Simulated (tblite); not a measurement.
## C₂H₇BN₂: geometry relaxation (part 1 of 2)

- system: C₂H₇BN₂
- method: GFN2-xTB geometry optimisation, gas phase (tblite 0.8.0)

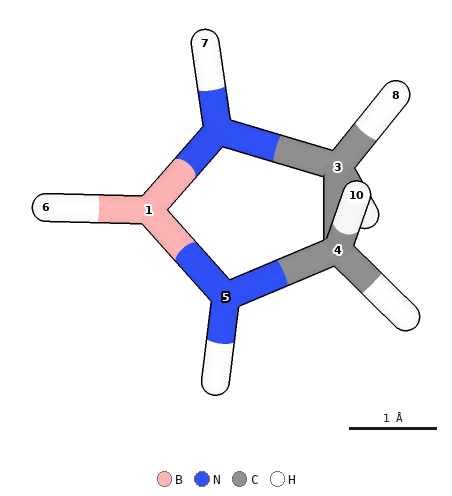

Fig. 1: The input geometry (stick view, seen at a tilt; atoms are numbered from 1 in the order of the input).

Input file
```
{"job": {"kind": "relax", "xc": "GFN2-xTB", "basis": "xTB"}, "charge": 0, "multiplicity": 1}
B     -0.943800     1.064900    -0.089600
N      0.527600     1.213300    -0.345900
C      1.064400    -0.145200    -0.237300
C     -0.039700    -0.998500     0.316100
N     -1.308300    -0.387600     0.123700
H     -1.731900     1.959000    -0.081000
H      0.992000     1.876500     0.322900
H      1.923500    -0.223000     0.448600
H      1.284800    -0.493800    -1.273200
H      0.125400    -1.013900     1.447800
H     -0.011400    -2.051700    -0.038600
H     -1.880300    -0.801300    -0.645600
```

The first line tells a small driver script what to run in tblite; the rest is the geometry in Å.

Hardware: 1 CPU thread, shared host.

Launched with:
```bash
OMP_NUM_THREADS=1 python <driver script> task.json out
```

What the program printed
```
step      E/eV     max force
  0    -406.56218    3.130
  1    -406.89456    1.975
  2    -407.05441    1.032
  3    -407.13331    0.684
  4    -407.18557    0.586
  5    -407.22862    0.564
  6    -407.28325    0.655
  7    -407.32206    0.507
  8    -407.34825    0.425
  9    -407.36646    0.391
 10    -407.38686    0.456
 11    -407.40646    0.529
 12    -407.42899    0.434
 13    -407.45054    0.466
 14    -407.47317    0.454
 15    -407.48655    0.445
 16    -407.50083    0.332
 17    -407.50479    0.378
 18    -407.51294    0.207
 19    -407.51988    0.259
 20    -407.53017    0.314
 21    -407.54066    0.327
 22    -407.55124    0.320
 23    -407.56051    0.263
 24    -407.57238    0.328
 25    -407.58382    0.273
 26    -407.59168    0.221
 27    -407.59536    0.175
 28    -407.59804    0.186
 29    -407.60082    0.168
 30    -407.60466    0.152
 31    -407.60704    0.143
 32    -407.60912    0.120
 33    -407.61096    0.101
 34    -407.61280    0.134
 35    -407.61470    0.180
 36    -407.61687    0.201
 37    -407.61933    0.190
 38    -407.62140    0.120
 39    -407.62228    0.178
 40    -407.62388    0.095
 41    -407.62499    0.078
 42    -407.62584    0.048
 43    -407.62617    0.041
 44    -407.62638    0.037
 45    -407.62653    0.032
 46    -407.62664    0.017
 47    -407.62670    0.012
 48    -407.62672    0.011
 49    -407.62674    0.010
```

Trajectory as extended XYZ (Å, eV, eV/Å), 39 of the 50 frames kept, from step=0 to step=49
```
12
Properties=species:S:1:pos:R:3:forces:R:3 step=0 energy=-406.56218
B    -0.9438    1.0649   -0.0896    0.3770  -0.6130  -0.3410
N     0.5276    1.2133   -0.3459   -1.6680   0.2940   2.3220
C     1.0644   -0.1452   -0.2373    0.7180   0.0600  -0.8230
C    -0.0397   -0.9985    0.3161    0.3430  -1.9860   1.9200
N    -1.3083   -0.3876    0.1237   -0.5020   2.3820  -1.9670
H    -1.7319    1.9590   -0.0810    0.4890  -0.4920  -0.0450
H     0.9920    1.8765    0.3229   -0.4890  -0.6800  -1.3080
H     1.9235   -0.2230    0.4486    0.0450   0.1470  -0.7040
H     1.2848   -0.4938   -1.2732    0.3960   0.2680   0.5100
H     0.1254   -1.0139    1.4478   -0.2890  -0.3140  -0.8850
H    -0.0114   -2.0517   -0.0386    0.0650   0.5020   0.1770
H    -1.8803   -0.8013   -0.6456    0.5140   0.4310   1.1450
12
Properties=species:S:1:pos:R:3:forces:R:3 step=1 energy=-406.89456
B    -0.9384    1.0561   -0.0945   -0.0040  -0.0280  -0.2770
N     0.5038    1.2175   -0.3127   -1.2300  -0.7740   1.3380
C     1.0747   -0.1443   -0.2490   -0.2220  -0.0110   0.2150
C    -0.0348   -1.0269    0.3435   -0.1760   0.0400   0.2900
N    -1.3154   -0.3535    0.0956    0.9410   1.1440  -0.7930
H    -1.7249    1.9520   -0.0816    0.4490  -0.4400  -0.0700
H     0.9850    1.8668    0.3042   -0.0430   0.0090  -0.6220
H     1.9241   -0.2209    0.4385    0.2220   0.1820  -0.5930
H     1.2904   -0.4900   -1.2659    0.3720   0.2050   0.0830
H     0.1213   -1.0184    1.4352   -0.2420  -0.3260  -0.1160
H    -0.0104   -2.0446   -0.0361   -0.0150  -0.1090   0.0520
H    -1.8729   -0.7952   -0.6292   -0.0510   0.1070   0.4940
12
Properties=species:S:1:pos:R:3:forces:R:3 step=3 energy=-407.13331
B    -0.9423    1.0599   -0.1086   -0.2240   0.2030  -0.0640
N     0.4522    1.1852   -0.2383    0.3660  -0.3220   0.4270
C     1.0661   -0.1472   -0.2407   -0.1940  -0.1850   0.3590
C    -0.0388   -1.0339    0.3550   -0.0240   0.3390  -0.5170
N    -1.2808   -0.3060    0.0479    0.3830  -0.5660  -0.0270
H    -1.7032    1.9313   -0.0861   -0.1130   0.1940  -0.1220
H     0.9817    1.8665    0.2665    0.2620   0.4370  -0.2870
H     1.9369   -0.2105    0.4075    0.3060   0.1540  -0.2230
H     1.3092   -0.4774   -1.2591    0.1020   0.2710   0.0370
H     0.1077   -1.0359    1.4329   -0.2530  -0.2210   0.2790
H    -0.0124   -2.0464   -0.0323   -0.1320  -0.1490  -0.0040
H    -1.8740   -0.7871   -0.5968   -0.4790  -0.1550   0.1410
12
Properties=species:S:1:pos:R:3:forces:R:3 step=4 energy=-407.18557
B    -0.9488    1.0657   -0.1144    0.1170  -0.1740   0.0260
N     0.4463    1.1696   -0.2047    0.3250   0.0960   0.2240
C     1.0601   -0.1526   -0.2308    0.2230  -0.0730   0.1440
C    -0.0397   -1.0305    0.3474    0.0850  -0.1510  -0.0510
N    -1.2639   -0.3052    0.0315   -0.1430  -0.4180  -0.0560
H    -1.6997    1.9300   -0.0904   -0.3110   0.4000  -0.1330
H     0.9866    1.8762    0.2473    0.3190   0.4270  -0.2430
H     1.9480   -0.2037    0.3929    0.2700   0.0650  -0.0590
H     1.3173   -0.4668   -1.2556   -0.0140   0.2760   0.0640
H     0.0975   -1.0464    1.4385   -0.2710  -0.1640  -0.0090
H    -0.0161   -2.0497   -0.0311   -0.1170  -0.0720  -0.0350
H    -1.8852   -0.7880   -0.5827   -0.4840  -0.2130   0.1260
12
Properties=species:S:1:pos:R:3:forces:R:3 step=5 energy=-407.22862
B    -0.9510    1.0667   -0.1190    0.1620  -0.2750   0.1080
N     0.4445    1.1577   -0.1701    0.3170   0.4460   0.1380
C     1.0598   -0.1581   -0.2196    0.4350   0.0890  -0.0420
C    -0.0390   -1.0317    0.3414    0.0950  -0.4570   0.2600
N    -1.2523   -0.3100    0.0144   -0.4100  -0.1440  -0.0720
H    -1.7018    1.9357   -0.0967   -0.2440   0.3010  -0.1440
H     0.9967    1.8923    0.2255    0.2500   0.2660  -0.2720
H     1.9628   -0.1966    0.3787    0.2600  -0.0340   0.1210
H     1.3242   -0.4525   -1.2513   -0.1000   0.2490   0.0620
H     0.0834   -1.0588    1.4424   -0.2510  -0.1130  -0.1910
H    -0.0215   -2.0538   -0.0307   -0.0670  -0.0690  -0.0830
H    -1.9034   -0.7923   -0.5670   -0.4480  -0.2600   0.1150
12
Properties=species:S:1:pos:R:3:forces:R:3 step=6 energy=-407.28325
B    -0.9532    1.0650   -0.1236    0.2690  -0.2420   0.1980
N     0.4475    1.1485   -0.1161    0.1250   0.6430   0.0150
C     1.0665   -0.1633   -0.2034    0.4670   0.3030  -0.1430
C    -0.0372   -1.0407    0.3363    0.0490  -0.5000   0.4130
N    -1.2412   -0.3185   -0.0119   -0.6020   0.1000  -0.1590
H    -1.7073    1.9471   -0.1089   -0.0430   0.0290  -0.1570
H     1.0157    1.9202    0.1877    0.1070   0.0050  -0.2750
H     1.9901   -0.1873    0.3609    0.1980  -0.1700   0.3260
H     1.3325   -0.4268   -1.2446   -0.1940   0.1900   0.0290
H     0.0579   -1.0794    1.4451   -0.1800  -0.0530  -0.3110
H    -0.0302   -2.0623   -0.0321    0.0270  -0.1130  -0.1610
H    -1.9387   -0.8038   -0.5415   -0.2220  -0.1920   0.2230
12
Properties=species:S:1:pos:R:3:forces:R:3 step=8 energy=-407.34825
B    -0.9469    1.0578   -0.1196    0.0940   0.0210   0.1600
N     0.4575    1.1584   -0.0508   -0.1200   0.0470  -0.1420
C     1.0865   -0.1551   -0.1831   -0.0100   0.2420   0.0460
C    -0.0365   -1.0606    0.3360   -0.0540   0.0350  -0.0780
N    -1.2434   -0.3282   -0.0484   -0.0170   0.1810  -0.0200
H    -1.7114    1.9569   -0.1322    0.2340  -0.3210  -0.1290
H     1.0433    1.9546    0.1287    0.0130  -0.0450  -0.1700
H     2.0324   -0.1847    0.3552   -0.0760  -0.2340   0.3470
H     1.3332   -0.3856   -1.2362   -0.2000   0.1330   0.0280
H     0.0186   -1.1079    1.4391   -0.0590  -0.0170  -0.1570
H    -0.0386   -2.0806   -0.0428    0.1570  -0.0100  -0.1830
H    -1.9923   -0.8265   -0.4981    0.0380  -0.0320   0.2980
12
Properties=species:S:1:pos:R:3:forces:R:3 step=9 energy=-407.36646
B    -0.9422    1.0555   -0.1139   -0.0570   0.0880   0.0720
N     0.4587    1.1639   -0.0364    0.0520  -0.0410  -0.1030
C     1.0927   -0.1463   -0.1762   -0.1700   0.0280   0.1280
C    -0.0376   -1.0660    0.3343   -0.0480   0.2260  -0.2850
N    -1.2455   -0.3271   -0.0588    0.1940   0.0140   0.0410
H    -1.7074    1.9524   -0.1423    0.2130  -0.2880  -0.1030
H     1.0518    1.9636    0.1075   -0.0680  -0.0770  -0.1520
H     2.0430   -0.1901    0.3630   -0.2210  -0.1900   0.2610
H     1.3279   -0.3702   -1.2330   -0.1390   0.1200   0.0460
H     0.0055   -1.1164    1.4331   -0.0230  -0.0240  -0.0470
H    -0.0371   -2.0863   -0.0508    0.1750   0.0870  -0.1710
H    -2.0075   -0.8344   -0.4783    0.0940   0.0560   0.3120
12
Properties=species:S:1:pos:R:3:forces:R:3 step=10 energy=-407.38686
B    -0.9376    1.0536   -0.1055   -0.0370   0.0760  -0.0410
N     0.4631    1.1729   -0.0284   -0.0920  -0.3700  -0.0500
C     1.0970   -0.1357   -0.1682   -0.2570  -0.1820   0.1560
C    -0.0394   -1.0680    0.3281   -0.0060   0.2980  -0.3450
N    -1.2466   -0.3256   -0.0665    0.3930  -0.0700   0.0850
H    -1.6993    1.9417   -0.1548    0.0840  -0.1280  -0.0700
H     1.0580    1.9690    0.0842    0.0350   0.1310  -0.0970
H     2.0472   -0.2012    0.3797   -0.3530  -0.1180   0.1250
H     1.3178   -0.3527   -1.2290   -0.0240   0.0930   0.0680
H    -0.0073   -1.1244    1.4242    0.0140  -0.0450   0.0370
H    -0.0308   -2.0896   -0.0634    0.1720   0.2060  -0.1530
H    -2.0197   -0.8414   -0.4524    0.0700   0.1090   0.2850
12
Properties=species:S:1:pos:R:3:forces:R:3 step=12 energy=-407.42899
B    -0.9266    1.0500   -0.0911    0.0140  -0.0710  -0.2180
N     0.4685    1.1797   -0.0048    0.0900  -0.1940   0.1740
C     1.0960   -0.1233   -0.1457   -0.1270  -0.3120   0.0010
C    -0.0419   -1.0641    0.3054    0.0940  -0.0110   0.0200
N    -1.2337   -0.3229   -0.0864    0.2660  -0.1160  -0.0090
H    -1.6786    1.9136   -0.1867   -0.2870   0.3240  -0.0310
H     1.0690    1.9826    0.0227   -0.0720   0.0440  -0.0630
H     2.0360   -0.2316    0.4213   -0.4050   0.0130  -0.0610
H     1.2967   -0.3082   -1.2148    0.2240  -0.0400   0.0610
H    -0.0355   -1.1460    1.4027    0.1000  -0.0870   0.0550
H    -0.0073   -2.0834   -0.1005    0.1200   0.2920  -0.1590
H    -2.0402   -0.8477   -0.3743   -0.0180   0.1570   0.2290
12
Properties=species:S:1:pos:R:3:forces:R:3 step=13 energy=-407.45054
B    -0.9228    1.0478   -0.0910    0.0600  -0.0040  -0.2240
N     0.4721    1.1776    0.0166    0.1410   0.0920   0.1900
C     1.0919   -0.1259   -0.1346    0.0400  -0.1000  -0.1280
C    -0.0411   -1.0627    0.2960    0.0930  -0.2160   0.2430
N    -1.2203   -0.3236   -0.0997   -0.1410  -0.1400  -0.1330
H    -1.6748    1.9077   -0.2018   -0.3090   0.3480  -0.0210
H     1.0713    1.9888   -0.0093   -0.1930  -0.1750  -0.0360
H     2.0240   -0.2432    0.4348   -0.2600   0.0050  -0.0190
H     1.2943   -0.2880   -1.2065    0.2600  -0.1180   0.0430
H    -0.0474   -1.1593    1.3950    0.1330  -0.0930   0.0220
H     0.0050   -2.0747   -0.1198    0.0960   0.1830  -0.1820
H    -2.0498   -0.8460   -0.3320    0.0800   0.2180   0.2450
12
Properties=species:S:1:pos:R:3:forces:R:3 step=14 energy=-407.47317
B    -0.9186    1.0472   -0.0976   -0.0040   0.0530  -0.1800
N     0.4759    1.1730    0.0398    0.0390   0.2740   0.1170
C     1.0853   -0.1323   -0.1268    0.2030   0.2270  -0.2010
C    -0.0385   -1.0630    0.2909   -0.0010  -0.3280   0.3140
N    -1.2066   -0.3262   -0.1141   -0.3040   0.0970  -0.1470
H    -1.6773    1.9086   -0.2159   -0.1880   0.2160  -0.0070
H     1.0670    1.9891   -0.0386   -0.1780  -0.2600   0.0000
H     2.0017   -0.2546    0.4473    0.0640  -0.0320   0.1120
H     1.2991   -0.2735   -1.1976    0.2390  -0.1840  -0.0100
H    -0.0531   -1.1734    1.3891    0.1390  -0.1000   0.0160
H     0.0206   -2.0598   -0.1429    0.0600  -0.0570  -0.1970
H    -2.0532   -0.8365   -0.2856   -0.0690   0.0940   0.1840
12
Properties=species:S:1:pos:R:3:forces:R:3 step=15 energy=-407.48655
B    -0.9166    1.0479   -0.1037   -0.0250   0.1000  -0.1330
N     0.4785    1.1731    0.0601   -0.0180   0.3150   0.0080
C     1.0848   -0.1316   -0.1223    0.1790   0.2460  -0.1110
C    -0.0378   -1.0674    0.2900   -0.0180  -0.1810   0.1590
N    -1.2004   -0.3263   -0.1271   -0.4320   0.0180  -0.1050
H    -1.6805    1.9115   -0.2265   -0.0870   0.1070   0.0030
H     1.0648    1.9892   -0.0610   -0.1840  -0.2960   0.0360
H     1.9935   -0.2620    0.4565    0.1810  -0.0280   0.1480
H     1.3053   -0.2638   -1.1919    0.2080  -0.1920  -0.0230
H    -0.0578   -1.1858    1.3860    0.1290  -0.1000   0.0140
H     0.0303   -2.0541   -0.1607    0.0350  -0.1390  -0.1690
H    -2.0616   -0.8319   -0.2514    0.0320   0.1490   0.1730
12
Properties=species:S:1:pos:R:3:forces:R:3 step=17 energy=-407.50479
B    -0.9149    1.0533   -0.1209   -0.1450   0.0290  -0.0040
N     0.4783    1.1793    0.0973    0.0020   0.1550  -0.2860
C     1.0887   -0.1214   -0.1128    0.0110  -0.0270   0.1700
C    -0.0377   -1.0775    0.2863   -0.0240   0.1540  -0.2910
N    -1.1990   -0.3253   -0.1533   -0.3110  -0.1460   0.1580
H    -1.6891    1.9201   -0.2489    0.0920  -0.0690   0.0120
H     1.0570    1.9833   -0.1057   -0.1400  -0.1780   0.1080
H     1.9838   -0.2793    0.4852    0.1730   0.0820   0.0670
H     1.3264   -0.2519   -1.1809    0.1330  -0.1060   0.0800
H    -0.0618   -1.2166    1.3798    0.0660  -0.0810  -0.1020
H     0.0529   -2.0478   -0.2061   -0.0480  -0.0440   0.0080
H    -2.0821   -0.8176   -0.1720    0.1900   0.2320   0.0800
12
Properties=species:S:1:pos:R:3:forces:R:3 step=18 energy=-407.51294
B    -0.9181    1.0538   -0.1203   -0.1020  -0.0020  -0.0120
N     0.4753    1.1800    0.0829   -0.0760  -0.0760  -0.1760
C     1.0899   -0.1207   -0.1149   -0.0090  -0.0660   0.1040
C    -0.0384   -1.0753    0.2852   -0.0120   0.1120  -0.1740
N    -1.2044   -0.3242   -0.1443   -0.0090  -0.0160   0.1180
H    -1.6887    1.9202   -0.2432    0.0360  -0.0160   0.0000
H     1.0558    1.9806   -0.0923   -0.0030   0.0390   0.0350
H     1.9882   -0.2755    0.4837    0.0850   0.0970   0.0380
H     1.3278   -0.2611   -1.1832    0.1420  -0.0740   0.1060
H    -0.0557   -1.2119    1.3807    0.0530  -0.0820  -0.1250
H     0.0490   -2.0504   -0.1998   -0.0480  -0.0010  -0.0120
H    -2.0782   -0.8168   -0.1866   -0.0560   0.0850   0.0970
12
Properties=species:S:1:pos:R:3:forces:R:3 step=19 energy=-407.51988
B    -0.9222    1.0549   -0.1233   -0.0200  -0.0400   0.0070
N     0.4713    1.1807    0.0746   -0.0840  -0.2040  -0.1350
C     1.0915   -0.1192   -0.1126   -0.0120  -0.0950   0.0340
C    -0.0391   -1.0734    0.2798    0.0040   0.0190  -0.0580
N    -1.2082   -0.3225   -0.1399    0.1270   0.0280   0.0970
H    -1.6891    1.9210   -0.2438   -0.0150   0.0310  -0.0100
H     1.0529    1.9778   -0.0909    0.0780   0.1820   0.0030
H     1.9897   -0.2752    0.4912   -0.0090   0.1320   0.0000
H     1.3357   -0.2674   -1.1801    0.1460  -0.0340   0.1390
H    -0.0503   -1.2163    1.3764    0.0240  -0.0770  -0.1550
H     0.0507   -2.0503   -0.2057   -0.0690   0.0600  -0.0110
H    -2.0806   -0.8113   -0.1777   -0.1690  -0.0030   0.0890
12
Properties=species:S:1:pos:R:3:forces:R:3 step=21 energy=-407.54066
B    -0.9349    1.0574   -0.1380    0.1750  -0.0870   0.0770
N     0.4594    1.1783    0.0493    0.0290  -0.1790  -0.0930
C     1.0973   -0.1172   -0.0990    0.0030  -0.0770  -0.1430
C    -0.0405   -1.0720    0.2561    0.0240  -0.2070   0.2130
N    -1.2179   -0.3195   -0.1293    0.1030   0.0420   0.0130
H    -1.6940    1.9280   -0.2571   -0.0490   0.0390  -0.0150
H     1.0414    1.9741   -0.1055    0.1410   0.2940  -0.0230
H     1.9863   -0.2716    0.5303   -0.2160   0.2100  -0.0450
H     1.3811   -0.2839   -1.1540    0.1470   0.0560   0.1000
H    -0.0332   -1.2501    1.3469   -0.0790  -0.0770  -0.0860
H     0.0607   -2.0407   -0.2468   -0.1450   0.1020  -0.0570
H    -2.1033   -0.7842   -0.1050   -0.1310  -0.1160   0.0600
12
Properties=species:S:1:pos:R:3:forces:R:3 step=22 energy=-407.55124
B    -0.9387    1.0575   -0.1454    0.1670  -0.0710   0.0850
N     0.4559    1.1753    0.0331    0.1150   0.0250  -0.0980
C     1.1004   -0.1180   -0.0918   -0.0010  -0.0240  -0.1610
C    -0.0409   -1.0749    0.2439   -0.0060  -0.2000   0.2060
N    -1.2232   -0.3200   -0.1238   -0.0350   0.0200   0.0090
H    -1.6977    1.9327   -0.2677    0.0100  -0.0360   0.0010
H     1.0361    1.9773   -0.1185    0.0750   0.1610  -0.0070
H     1.9783   -0.2653    0.5554   -0.2390   0.2120  -0.0210
H     1.4133   -0.2905   -1.1344    0.1390   0.0580   0.0050
H    -0.0260   -1.2751    1.3262   -0.1170  -0.0960   0.0450
H     0.0645   -2.0321   -0.2764   -0.1700   0.0470  -0.0920
H    -2.1194   -0.7682   -0.0526    0.0620  -0.0950   0.0280
12
Properties=species:S:1:pos:R:3:forces:R:3 step=23 energy=-407.56051
B    -0.9392    1.0562   -0.1486    0.1030   0.0010   0.0600
N     0.4558    1.1731    0.0144    0.1180   0.1670  -0.0830
C     1.1019   -0.1200   -0.0895   -0.0100   0.0430  -0.1160
C    -0.0416   -1.0791    0.2373   -0.0370  -0.1050   0.1080
N    -1.2279   -0.3206   -0.1164   -0.0780   0.0070   0.0250
H    -1.6998    1.9349   -0.2744    0.0700  -0.1070   0.0210
H     1.0334    1.9829   -0.1252    0.0270   0.0260  -0.0050
H     1.9674   -0.2552    0.5737   -0.1910   0.1790   0.0270
H     1.4403   -0.2961   -1.1197    0.1300   0.0250  -0.0980
H    -0.0218   -1.2948    1.3113   -0.1250  -0.1250   0.1770
H     0.0630   -2.0247   -0.2991   -0.1740  -0.0270  -0.1190
H    -2.1292   -0.7579   -0.0158    0.1670  -0.0860   0.0030
12
Properties=species:S:1:pos:R:3:forces:R:3 step=24 energy=-407.57238
B    -0.9375    1.0543   -0.1496   -0.0050   0.0850   0.0050
N     0.4579    1.1725   -0.0151    0.0670   0.2370  -0.0480
C     1.1031   -0.1221   -0.0901   -0.0270   0.1100  -0.0340
C    -0.0434   -1.0851    0.2314   -0.0500   0.0500  -0.0370
N    -1.2338   -0.3209   -0.1036   -0.0380   0.0100   0.0490
H    -1.7002    1.9346   -0.2804    0.1120  -0.1510   0.0460
H     1.0321    1.9917   -0.1298   -0.0090  -0.1150  -0.0190
H     1.9499   -0.2375    0.5957   -0.1000   0.1210   0.0840
H     1.4749   -0.3037   -1.1045    0.0990  -0.0260  -0.1730
H    -0.0185   -1.3195    1.2973   -0.1070  -0.1530   0.2700
H     0.0555   -2.0166   -0.3268   -0.1630  -0.0890  -0.1250
H    -2.1374   -0.7491    0.0234    0.2220  -0.0800  -0.0180
12
Properties=species:S:1:pos:R:3:forces:R:3 step=26 energy=-407.59168
B    -0.9341    1.0540   -0.1499   -0.0960   0.0770  -0.0760
N     0.4609    1.1772   -0.0822   -0.0150   0.0990   0.0090
C     1.1039   -0.1209   -0.0967    0.0180   0.1100   0.0730
C    -0.0484   -1.0934    0.2214    0.0170   0.1390  -0.1080
N    -1.2418   -0.3167   -0.0704    0.1380   0.0530   0.0550
H    -1.6958    1.9262   -0.2852    0.0040  -0.0180   0.0600
H     1.0324    2.0052   -0.1323   -0.0090  -0.2070  -0.0770
H     1.9086   -0.1946    0.6402    0.0270   0.0260   0.0870
H     1.5433   -0.3239   -1.0844   -0.0470  -0.0490  -0.0340
H    -0.0154   -1.3703    1.2825   -0.0370  -0.1110   0.0650
H     0.0289   -2.0036   -0.3802   -0.1200  -0.0260  -0.0250
H    -2.1401   -0.7406    0.0852    0.1210  -0.0940  -0.0290
```

Run time: the GFN2-xTB geometry optimisation behind this (12 atoms in its input) took 0.1 s of wall time on one thread of AMD EPYC 9R45. The machine was shared with other jobs, which can slow a run.
